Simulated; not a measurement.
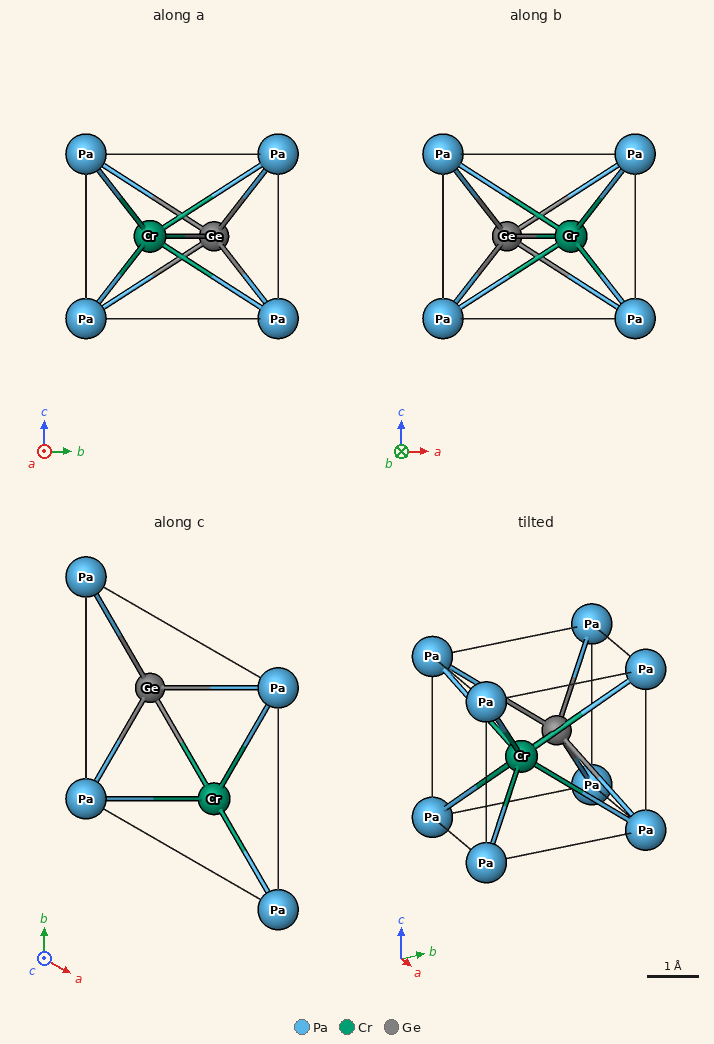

A ball-and-stick rendering, viewed along the a axis, along the b axis, along the c axis and slightly off an axis. One conventional unit cell is outlined, and atoms on its boundary appear in each equivalent place.

Lattice parameters: a = 4.3569 Å, b = 4.3569 Å, c = 3.2304 Å, α = 90.000°, β = 90.000°, γ = 120.000°.

### Express the structure as a CIF with its space group and independent sites.

```cif
data_structure
_symmetry_space_group_name_H-M 'P -6 m 2'
_symmetry_Int_Tables_number 187
_cell_length_a 4.3569
_cell_length_b 4.3569
_cell_length_c 3.2304
_cell_angle_alpha 90.000
_cell_angle_beta 90.000
_cell_angle_gamma 120.000
_cell_volume 53.11
loop_
_atom_site_label
_atom_site_type_symbol
_atom_site_symmetry_multiplicity
_atom_site_Wyckoff_symbol
_atom_site_fract_x
_atom_site_fract_y
_atom_site_fract_z
_atom_site_occupancy
Pa1 Pa 1 a 0.0000 0.0000 0.0000 1
Cr1 Cr 1 f 0.6667 0.3333 0.5000 1
Ge1 Ge 1 d 0.3333 0.6667 0.5000 1
```

The structure comes from a structure type filled with these elements by a generator (whether the compound takes this form wasn't checked). The cell was then strained or its atoms displaced on purpose. It was set up as input for a calculation with the program.

Run time: the PBEsol fixed-volume relaxation behind this (3 atoms in its input) was stopped at its time limit after 46 s of wall time on 4 threads (processor not recorded). The command was `dft run input.yaml --threads 4 --pin off --max-ram 4096MiB --backend cpu --events-out ev --progress --plain --runs-dir out`. The program was a development build.
